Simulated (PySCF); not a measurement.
**C5H8AlF3O: density, localisation and related maps**

Input file:

```
{"job": {"kind": "nmr", "xc": "PBE0", "basis": "pcSseg-1"}, "charge": 0, "multiplicity": 1}
C      3.337590    -0.815178     0.256275
O      1.959438    -0.802956     0.021080
Al     0.363479    -0.860953    -0.338390
C     -0.802892     0.837090    -0.582523
C     -1.104333     1.546298    -1.905805
C     -2.022000     0.238301     0.007838
F     -3.230124     0.487799    -0.517318
C     -1.917795    -0.619869     1.018918
F     -2.826920    -1.262825     1.731511
F     -0.652017    -0.887261     1.488394
H      3.653055     0.138861     0.683236
H      3.588489    -1.618752     0.951401
H      3.872397    -0.979109    -0.681957
H     -0.272199    -2.160980    -0.822780
H     -0.432003     1.599242     0.125990
H     -0.188352     1.969804    -2.309713
H     -1.506313     0.846308    -2.634262
H     -1.828260     2.350498    -1.768312
```

Launched as:

```sh
OMP_NUM_THREADS=1 python probes_run.py task.json out
```

Geometry: GFN2-xTB.

The calculation used PBE0/pcSseg-1, SCF density, gas phase, non-relativistic in PySCF 2.14.0.

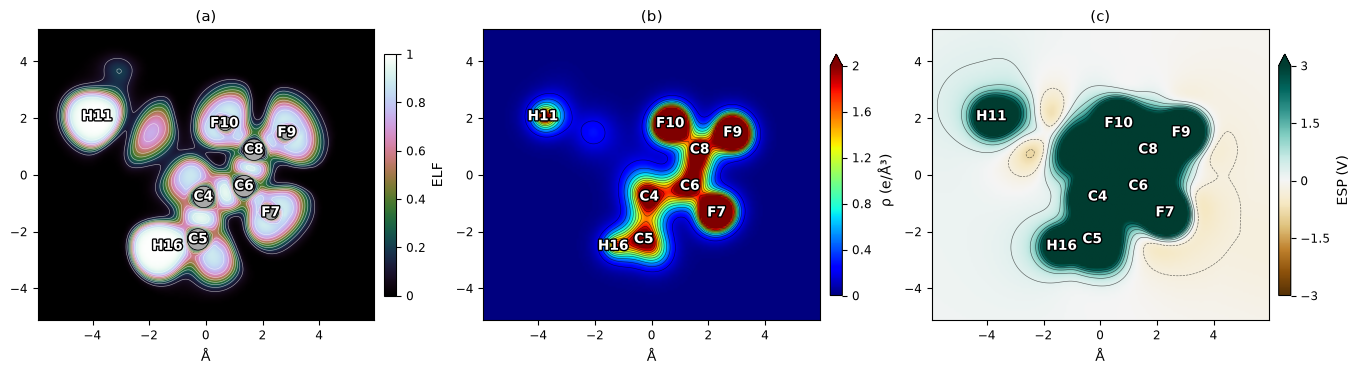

Figure 1. (a) ELF; (b) electron density; (c) molecular electrostatic potential on the plane of atoms F9, C8 and F10. Grey discs cover the atomic cores in the ELF map.

Q: Interpret the plot.

A:
- The plane passes through C, F and H nuclei.
- C–F (1.32 Å): ρ at the midpoint is about 2.4 e/Å³; the ELF peaks at about 0.85 between the atoms: a polar covalent bond.
- C–C (1.33 Å): ρ is about 2.3 e/Å³ halfway; the ELF peaks at about 0.90 between the atoms: a short, multiple covalent bond.
- C–H (1.09 Å): ρ at the midpoint is about 2 e/Å³; the ELF climbs to about 1 towards the hydrogen, as it does in any bond to H (a covalent bond by its length).
- The ELF also peaks beside F7, F9 and F10, away from the bonds: lone-pair regions.
- In this plane, outside the dense part of the molecule, the potential is most negative (−0.9 V) near O2, which lies off the plane.

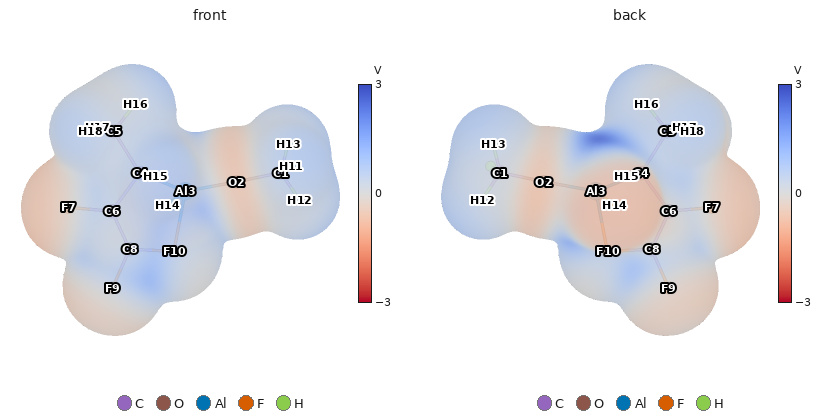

Figure 2. The electrostatic potential painted on the density surface at 0.002 e/bohr³, seen from the front and from behind; red is negative and blue positive.

Q: Which sites attract a positive test charge, and which a negative one?

A: A positive charge is drawn to the negative regions and a negative charge to the positive ones. The most negative region (about −0.7 V) lies over H14, the most positive (about +1.9 V) over Al3.

The PBE0/pcSseg-1 NMR shielding run behind this (18 atoms in its input) took 1.7 min of wall time on one thread of Arm Neoverse N1, with a peak memory of 0.96 GiB. The host was shared, so the time is rough.
